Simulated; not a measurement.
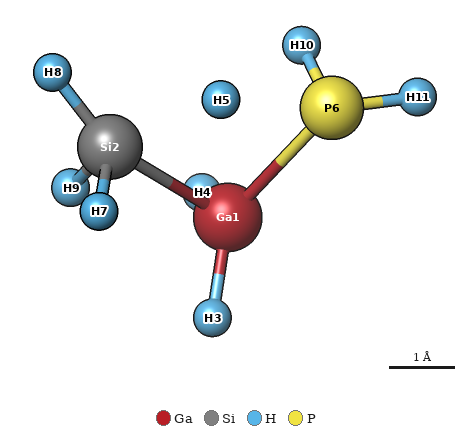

Fig. 1: The input geometry (ball-and-stick view, seen at a tilt; atoms are numbered from 1 in the order of the input). Sticks mark near contacts. Bond lengths as drawn: Ga–H 1.59 to 1.60 Å, Ga–P 2.67 Å, Ga–Si 2.73 Å, H–P 1.40 to 1.41 Å and H–Si 1.47 to 1.50 Å.

## Geometry relaxation of GaSiPH$_{8}$

The run: geometry relaxation of GaSiPH$_{8}$. Method and program: RKS PBE0-D4/def2-SVP.

The input holds or restrains some coordinates. It belongs to a series of runs on one base structure; here: pulled along the bonds that form and break, towards end B. Figures and captions count atoms from 1; the log counts them from 0 in places.

The input
```yaml
crystal:
  periodic: [false, false, false]
  atoms:
    - { symbol: Ga, position_ang: [-0.6021, -0.8917, -0.896] }
    - { symbol: Si, position_ang: [1.2675, -0.3286, 1.01] }
    - { symbol: H, position_ang: [0.2812, -1.7662, -1.8884] }
    - { symbol: H, position_ang: [-1.7866, -1.7452, -0.2422] }
    - { symbol: H, position_ang: [0.4277, 1.2147, 0.3723] }
    - { symbol: P, position_ang: [-0.8299, 1.7682, -0.8329] }
    - { symbol: H, position_ang: [2.5676, -0.4036, 0.323] }
    - { symbol: H, position_ang: [1.4883, -0.0245, 2.4307] }
    - { symbol: H, position_ang: [0.7535, -1.7387, 1.0429] }
    - { symbol: H, position_ang: [-1.6897, 1.5539, 0.2503] }
    - { symbol: H, position_ang: [-1.8774, 2.3618, -1.5697] }
basis:
  gaussian: { orbitals: def2-SVP }
hamiltonian:
  xc: pbe0
  dispersion: d4
relax:
  f_tol: 0.15
  max_steps: 25
  restrain:
    - { distance: [0, 5], at: 2.29, k: 30.0 }
    - { distance: [4, 1], at: 1.42, k: 30.0 }
    - { distance: [0, 1], at: 3.63, k: 30.0 }
    - { distance: [4, 5], at: 2.68, k: 30.0 }
```

Hardware: 2 threads of Intel Xeon (Sapphire Rapids), 64 GiB of memory available, shared host.

Launched with:
```bash
dft run input.yaml --threads 2 --pin off --max-ram 3072MiB --backend cpu --events-out ev --progress --plain --runs-dir out
```

Output
```
The last accepted step is kept in [file] (removed where the run ends without a failure and the disk answers)
Engine: dft, x86_64-unknown-linux-gnu
Functional definition: PBE0
  parameter a = 0.25
  parameter kappa = 0.804
  parameter beta = 0.06672455060314922
  exchange = (1 - a)*pbe_x(kappa = kappa, mu = beta*pi^2/3) + a*exact_x
  correlation = pbe_c(beta = beta)
1126 factors; integrals over basis functions are off by at most 3.8e-4 eV
mean field evaluation 1: about -69644.9447 eV, gradient 2.1e1 eV
mean field evaluation 2: about -69644.9673 eV, gradient 2.4e1 eV
mean field evaluation 4: about -69645.7551 eV, gradient 1.4e0 eV
mean field evaluation 8: about -69645.7628 eV, gradient 9.7e-3 eV
mean field -69645.76284914 eV, -2559.4345771122 hartree, gradient 3.5e-5 eV, S^2 0.000000; 0 other end points of the search recorded, 0 dependent functions left out
the calculation of the forces begins
reference -69645.76288079 eV, -2559.4345782756 hartree; 34, 34 occupied and 74, 74 virtual orbitals, 1126 factors
relax step   1: F+E_penalty+E_count = -69645.99000248 eV  Δ(F+E_penalty+E_count) = +0.000e0 eV  max|allowed force component| = 1.883e0 eV/Å  E_restraint = 28.28048445 eV  max|allowed force component, restraints' pulls added| = 2.464e1 eV/Å  Δτ_max = 0.0000 Å  (24 SCF iters, accepted)
  distance Ga 0 - P 5 = 2.6704 Å
  distance H 4 - Si 1 = 1.8691 Å
  distance Ga 0 - Si 1 = 2.7286 Å
  distance H 4 - P 5 = 1.8277 Å
these checks for a lower state are left out or cut short: starts, cluster_reference, orbital_swaps, neighbouring_geometries, increment
1126 factors; integrals over basis functions are off by at most 3.9e-4 eV
mean field evaluation 16: about -69646.2390 eV, gradient 5.6e-1 eV
mean field -69646.24306450 eV, -2559.4522247014 hartree, gradient 3.2e-5 eV, S^2 0.000000; 0 other end points of the search recorded, 0 dependent functions left out
[... from here on the field's lines of each further geometry are left out, up to the last ...]
relax step   2: F+E_penalty+E_count = -69646.46684300 eV  Δ(F+E_penalty+E_count) = -4.768e-1 eV  max|allowed force component| = 2.041e0 eV/Å  E_restraint = 13.54611787 eV  max|allowed force component, restraints' pulls added| = 1.641e1 eV/Å  Δτ_max = 0.1949 Å  (28 SCF iters, accepted)
relax step   3: F+E_penalty+E_count = -69646.60965493 eV  Δ(F+E_penalty+E_count) = -1.428e-1 eV  max|allowed force component| = 3.002e0 eV/Å  E_restraint = 4.37339377 eV  max|allowed force component, restraints' pulls added| = 8.404e0 eV/Å  Δτ_max = 0.1949 Å  (27 SCF iters, accepted)
relax step   4: F+E_penalty+E_count = -69646.87922781 eV  Δ(F+E_penalty+E_count) = -2.696e-1 eV  max|allowed force component| = 2.129e0 eV/Å  E_restraint = 0.39639906 eV  max|allowed force component, restraints' pulls added| = 2.170e0 eV/Å  Δτ_max = 0.1930 Å  (26 SCF iters, accepted)
relax step   5: F+E_penalty+E_count = -69647.45882227 eV  Δ(F+E_penalty+E_count) = -5.796e-1 eV  max|allowed force component| = 9.173e-1 eV/Å  E_restraint = 0.02888615 eV  max|allowed force component, restraints' pulls added| = 5.955e-1 eV/Å  Δτ_max = 0.1949 Å  (27 SCF iters, accepted)
relax step   6: F+E_penalty+E_count = -69647.69298865 eV  Δ(F+E_penalty+E_count) = -2.342e-1 eV  max|allowed force component| = 7.762e-1 eV/Å  E_restraint = 0.02137706 eV  max|allowed force component, restraints' pulls added| = 3.546e-1 eV/Å  Δτ_max = 0.2000 Å  (27 SCF iters, accepted)
relax step   7: F+E_penalty+E_count = -69647.82178997 eV  Δ(F+E_penalty+E_count) = -1.288e-1 eV  max|allowed force component| = 7.122e-1 eV/Å  E_restraint = 0.01724945 eV  max|allowed force component, restraints' pulls added| = 1.655e-1 eV/Å  Δτ_max = 0.2000 Å  (26 SCF iters, accepted)
relax step   8: F+E_penalty+E_count = -69647.88325207 eV  Δ(F+E_penalty+E_count) = -6.146e-2 eV  max|allowed force component| = 8.444e-1 eV/Å  E_restraint = 0.02379756 eV  max|allowed force component, restraints' pulls added| = 2.703e-1 eV/Å  Δτ_max = 0.1967 Å  (26 SCF iters, accepted)
the calculation of the forces begins
reference -69647.68169943 eV, -2559.5050935598 hartree; 34, 34 occupied and 74, 74 virtual orbitals, 1126 factors
relax step   9: F+E_penalty+E_count = -69647.89786891 eV  Δ(F+E_penalty+E_count) = -1.462e-2 eV  max|allowed force component| = 8.432e-1 eV/Å  E_restraint = 0.01651657 eV  max|allowed force component, restraints' pulls added| = 1.332e-1 eV/Å  Δτ_max = 0.1293 Å  (23 SCF iters, accepted)
```

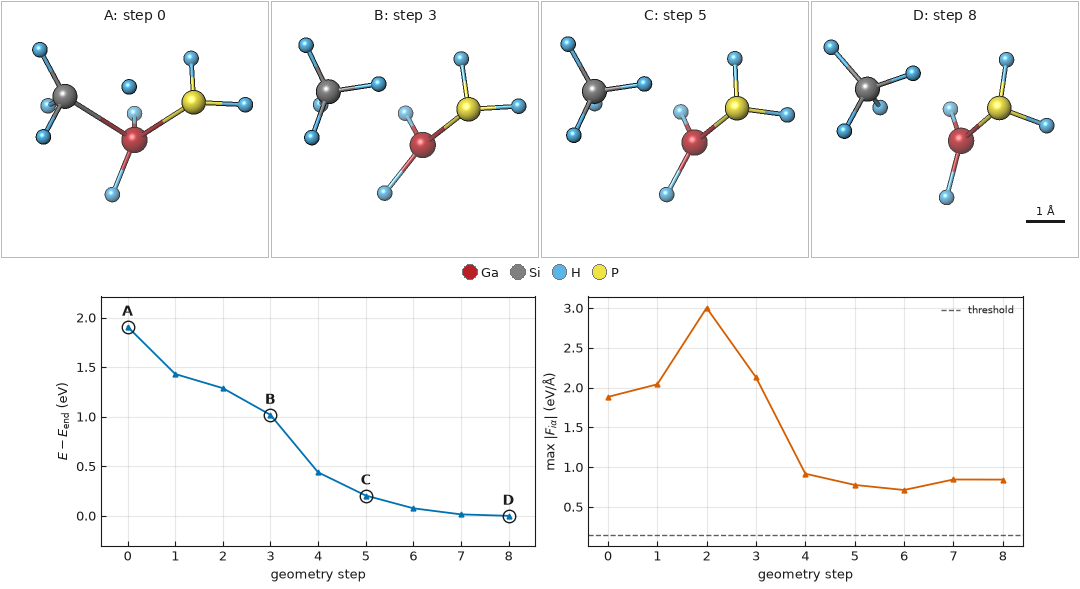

Fig. 2: Frames of the restrained relaxation (ball-and-stick view, seen at a tilt) above the curves, on which the letters mark them (the first geometry is step 0 here and step 1 in the log).

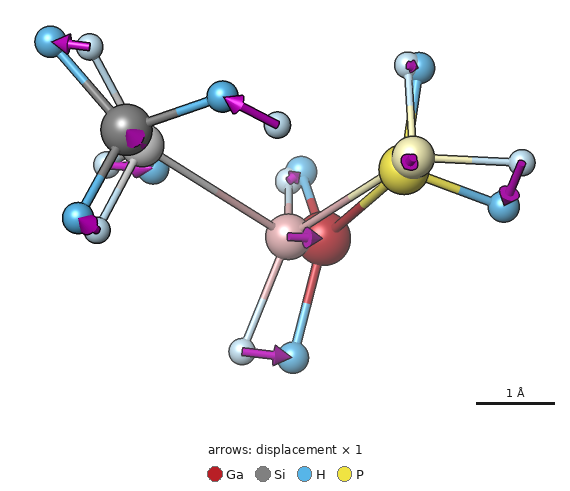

Fig. 3: Start (faint) and end (solid) with the displacements as pink arrows, at true length (ball-and-stick view, seen at a tilt). The two geometries are laid on each other by the best rigid fit. The energy falls by 1.908 eV in 8 geometry steps. Largest force component: 1.9 eV/Å at the start, 0.84 eV/Å at the end. H5 moves most after the best rigid fit: 0.86 Å. Largest moves by element: H 0.86 Å, Ga 0.51 Å, Si 0.46 Å, P 0.32 Å. Among the contacts that change: Ga1–Si2 2.729 → 3.627 Å, Si2–H5 1.869 → 1.449 Å, Ga1–P6 2.670 → 2.304 Å, P6–H10 1.399 → 1.431 Å. New bonds form: Si2–H5 (1.87 → 1.45 Å). Among the angles that change: Ga1–P6–H11 118.0° → 90.8°, H3–Ga1–P6 127.6° → 116.8°, Ga1–P6–H10 85.3° → 95.3°. (Atoms are counted from 1 in the order of the input.)

```
  distance Ga 0 - P 5 = 2.3038 Å
  distance H 4 - Si 1 = 1.4487 Å
  distance Ga 0 - Si 1 = 3.6267 Å
  distance H 4 - P 5 = 2.6888 Å
1126 factors; integrals over basis functions are off by at most 6.3e-4 eV
mean field -69647.68166689 eV, -2559.5050923639 hartree, gradient 5.5e-5 eV, S^2 0.000000; 1 other end points of the search recorded, 0 dependent functions left out
the calculation of the forces begins
reference -69647.68169943 eV, -2559.5050935598 hartree; 34, 34 occupied and 74, 74 virtual orbitals, 1126 factors
Total energy: -69647.89790145 eV, -2559.5130388376 hartree
Atom 0 at    -1.061432    -0.811493    -1.134296 Å, force     0.132104    -0.411453     0.036883 eV/Å
Atom 1 at     1.566426    -0.126133     1.269419 Å, force     0.260083    -0.843200     0.208268 eV/Å
Atom 2 at    -0.215559    -1.490973    -2.282069 Å, force    -0.075560     0.046561     0.048674 eV/Å
Atom 3 at    -2.017521    -1.665424    -0.224720 Å, force     0.011262     0.008933     0.010843 eV/Å
Atom 4 at     1.006737     1.189052     1.033524 Å, force    -0.201161     0.735704     0.007932 eV/Å
Atom 5 at    -0.846304     1.469695    -0.894515 Å, force    -0.253017     0.421485    -0.191652 eV/Å
Atom 6 at     2.868315    -0.291957     0.566380 Å, force     0.026579     0.019529    -0.022487 eV/Å
Atom 7 at     1.729393    -0.403394     2.732407 Å, force    -0.030294    -0.014299    -0.114001 eV/Å
Atom 8 at     0.604918    -1.144174     0.696288 Å, force     0.007690     0.044022    -0.006354 eV/Å
Atom 9 at    -1.806128     1.582983     0.160158 Å, force     0.023003    -0.004121    -0.015339 eV/Å
Atom 10 at    -1.828746     1.691916    -1.922577 Å, force     0.099312    -0.003161     0.037234 eV/Å
Dipole moment:    -0.005812    -0.008725     0.131513 e Å
```

Trajectory as extended XYZ (Å, eV, eV/Å), 9 frames, from step=1 to step=9
```
11
Properties=species:S:1:pos:R:3:forces:R:3 step=1 energy=-69645.99000
Ga   -0.6021   -0.8917   -0.8960   -0.8229   0.5674  -0.3052
Si    1.2675   -0.3286    1.0100   -0.1404   1.5767  -0.1746
H     0.2812   -1.7662   -1.8884    0.1868   0.4874   0.1238
H    -1.7866   -1.7452   -0.2422    0.1331   0.4105   0.0339
H     0.4277    1.2147    0.3723    0.9916  -1.5608   0.5508
P    -0.8299    1.7682   -0.8329    0.4879  -1.8827  -0.2117
H     2.5676   -0.4036    0.3230    0.3167   0.0350  -0.2156
H     1.4883   -0.0245    2.4307   -0.0209   0.1264   0.4577
H     0.7535   -1.7387    1.0429   -0.4438  -0.0746  -0.3134
H    -1.6897    1.5539    0.2503   -0.3272  -0.0948   0.5824
H    -1.8774    2.3618   -1.5697   -0.3609   0.4097  -0.5280
11
Properties=species:S:1:pos:R:3:forces:R:3 step=2 energy=-69646.46684
Ga   -0.7161   -0.8511   -1.0048   -0.4503   0.2700  -0.3475
Si    1.3333   -0.2539    1.0808   -1.0950   0.0327  -1.8678
H     0.2808   -1.7610   -1.8872   -0.0639   0.6656   0.1741
H    -1.7880   -1.7427   -0.2419   -0.0203   0.3065   0.0332
H     0.5524    1.1137    0.4830    0.7640  -1.8223   0.5471
P    -0.9002    1.7185   -0.9116    1.6787  -1.4706   0.8558
H     2.5738   -0.4022    0.3212    0.5813   0.1174  -0.1543
H     1.4918   -0.0197    2.4494    0.3974   0.3721   2.0408
H     0.7549   -1.7256    1.0409   -0.1896   1.1876  -0.3307
H    -1.6913    1.5537    0.2516   -0.1103   0.0406   0.2571
H    -1.8914    2.3704   -1.5813   -1.4918   0.3005  -1.2078
11
Properties=species:S:1:pos:R:3:forces:R:3 step=3 energy=-69646.60965
Ga   -0.8370   -0.8063   -1.1218   -0.0762  -0.2987  -0.2042
Si    1.4031   -0.2029    1.1427   -1.2425  -1.7403  -2.5701
H     0.2761   -1.7488   -1.8841   -0.4138   0.9036   0.1565
H    -1.7893   -1.7388   -0.2423   -0.0565   0.3666  -0.0761
H     0.6774    1.0207    0.6002   -0.0029  -0.6983   0.0311
P    -0.9620    1.6646   -0.9877    2.1283  -1.4054   1.6191
H     2.5861   -0.4002    0.3196    0.8441   0.1376  -0.0848
H     1.5018   -0.0138    2.4898    0.6408   0.4228   3.0021
H     0.7534   -1.6996    1.0361    0.0859   1.7657  -0.1736
H    -1.6892    1.5558    0.2500    0.1160   0.0704  -0.2133
H    -1.9202    2.3694   -1.6024   -2.0232   0.4758  -1.4865
11
Properties=species:S:1:pos:R:3:forces:R:3 step=4 energy=-69646.87923
Ga   -0.9739   -0.7655   -1.2516    0.3213  -1.0057   0.2556
Si    1.4799   -0.2207    1.2021   -0.8514  -2.1289  -1.4470
H     0.2439   -1.6947   -1.8853   -0.6430   0.9262  -0.0434
H    -1.7986   -1.7171   -0.2516   -0.1114   0.4175  -0.2374
H     0.7847    0.9494    0.7081   -0.6600   0.4455  -0.4590
P    -1.0106    1.5858   -1.0562    1.5494  -0.5025   1.5591
H     2.6353   -0.3957    0.3258    0.8426   0.0765   0.0994
H     1.5410   -0.0112    2.5873    0.6860   0.1674   1.9540
H     0.7520   -1.6270    1.0315    0.1919   1.3539   0.0003
H    -1.6825    1.5552    0.2339    0.2074  -0.0435  -0.5260
H    -1.9711    2.3416   -1.6440   -1.5328   0.2937  -1.1556
11
Properties=species:S:1:pos:R:3:forces:R:3 step=5 energy=-69647.45882
Ga   -1.0343   -0.7406   -1.2621    0.3090  -0.7539   0.2506
Si    1.5262   -0.2704    1.2446   -0.1111  -0.9173  -0.3589
H     0.1676   -1.5509   -1.9518   -0.3352   0.4068  -0.1548
H    -1.8651   -1.6587   -0.2708   -0.1744   0.1890  -0.1321
H     0.8148    0.8913    0.7593   -0.5745   0.6255  -0.4007
P    -0.9957    1.5685   -1.0739    0.5348   0.4380   0.6869
H     2.7353   -0.3915    0.3952    0.3520  -0.0230   0.2404
H     1.6580   -0.0429    2.6810    0.4410  -0.0890   0.5955
H     0.7281   -1.5423    1.0307    0.0256   0.3411   0.0126
H    -1.6804    1.5381    0.1959    0.0699   0.0375  -0.3030
H    -2.0543    2.1994   -1.7480   -0.5371  -0.2547  -0.4365
11
Properties=species:S:1:pos:R:3:forces:R:3 step=6 energy=-69647.69299
Ga   -1.0326   -0.7174   -1.2201    0.2306  -0.7417   0.0670
Si    1.5611   -0.2602    1.2624    0.0848  -0.7762  -0.1003
H     0.0730   -1.4898   -2.0788   -0.2639   0.2999  -0.0100
H    -1.9227   -1.6393   -0.2908   -0.0638   0.1495  -0.0784
H     0.8975    0.9279    0.7658   -0.4492   0.6439  -0.3266
P    -0.9843    1.5829   -1.0123    0.2314   0.4697   0.4970
H     2.8177   -0.4242    0.4873    0.2129  -0.0263   0.1699
H     1.7001   -0.0890    2.7179    0.2708  -0.0923   0.3546
H     0.7194   -1.4879    1.0042   -0.0150   0.2238  -0.0283
H    -1.7756    1.5814    0.1918    0.0902   0.0171  -0.2331
H    -2.0535    2.0158   -1.8273   -0.3287  -0.1675  -0.3119
11
Properties=species:S:1:pos:R:3:forces:R:3 step=7 energy=-69647.82179
Ga   -1.0418   -0.7399   -1.1864    0.1393  -0.6123   0.0418
Si    1.5689   -0.2158    1.2736    0.2489  -0.7122   0.1195
H    -0.0488   -1.4752   -2.1819   -0.1513   0.1655   0.0149
H    -1.9827   -1.6324   -0.2897   -0.0199   0.0720  -0.0191
H     0.9378    1.0263    0.8734   -0.3404   0.6760  -0.1822
P    -0.9343    1.5534   -0.9705    0.0226   0.4690   0.1174
H     2.8496   -0.3669    0.5298    0.0874  -0.0284   0.0849
H     1.7434   -0.2124    2.7494    0.1133  -0.0914   0.0866
H     0.6845   -1.3826    0.9028   -0.0295   0.1642  -0.0531
H    -1.7819    1.6119    0.1845    0.0095  -0.0173  -0.1200
H    -1.9945    1.8336   -1.8849   -0.0799  -0.0852  -0.0908
11
Properties=species:S:1:pos:R:3:forces:R:3 step=8 energy=-69647.88325
Ga   -1.0478   -0.7740   -1.1434    0.1471  -0.4770  -0.0629
Si    1.5804   -0.1622    1.2812    0.1866  -0.8444   0.2688
H    -0.1436   -1.4557   -2.2524   -0.1212   0.0655   0.0929
H    -2.0232   -1.6367   -0.2616    0.0232   0.0169   0.0131
H     0.9832    1.1238    0.9576   -0.1616   0.6481  -0.0033
P    -0.8906    1.5160   -0.9371   -0.2639   0.4224  -0.1099
H     2.8785   -0.3407    0.5688   -0.0137   0.0189   0.0107
H     1.7685   -0.3400    2.7654   -0.0620   0.0133  -0.2703
H     0.6268   -1.2376    0.7830    0.0924   0.1634   0.0247
H    -1.8059    1.5941    0.1619    0.0223   0.0195  -0.0619
H    -1.9262    1.7131   -1.9233    0.1508  -0.0466   0.0980
11
Properties=species:S:1:pos:R:3:forces:R:3 step=9 energy=-69647.89787
Ga   -1.0614   -0.8115   -1.1343    0.1321  -0.4115   0.0369
Si    1.5664   -0.1261    1.2694    0.2601  -0.8432   0.2083
H    -0.2156   -1.4910   -2.2821   -0.0756   0.0466   0.0487
H    -2.0175   -1.6654   -0.2247    0.0113   0.0089   0.0108
H     1.0067    1.1891    1.0335   -0.2012   0.7357   0.0079
P    -0.8463    1.4697   -0.8945   -0.2530   0.4215  -0.1917
H     2.8683   -0.2920    0.5664    0.0266   0.0195  -0.0225
H     1.7294   -0.4034    2.7324   -0.0303  -0.0143  -0.1140
H     0.6049   -1.1442    0.6963    0.0077   0.0440  -0.0064
H    -1.8061    1.5830    0.1602    0.0230  -0.0041  -0.0153
H    -1.8287    1.6919   -1.9226    0.0993  -0.0032   0.0372
```

Key numbers

- outcome: converged under the restraints of the input
- total energy: −69647.8979 eV
- mean-field energy: −69647.6817 eV
- largest force (length of the vector) at the end, held atoms and coordinates included: 0.907 eV/Å
- wall time: 29 s (CPU time 55 s)
- peak memory: 0.28 GiB
